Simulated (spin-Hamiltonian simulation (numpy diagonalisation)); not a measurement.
# Muon spin polarisation beside ¹H nuclei

Without an applied field, a muon's spin precesses in the fields of nearby nuclear moments. The curve is computed for a muon at rest with two ¹H nuclei on opposite sides at 1.69 and 1.99 Å, averaged over a powder.

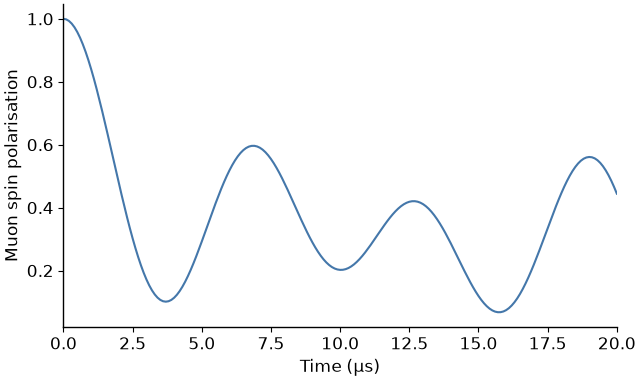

The polarisation first falls to 0.10 at 3.7 µs. The beat pattern contains several frequencies, the strongest near 0.15 and 0.12 MHz. They scale with the dipolar frequency (μ₀/4π) h γ_μ γ_n / r³, 0.079 MHz for the nearest ¹H nucleus, and so with 1/r³: the signal measures the distance to them.
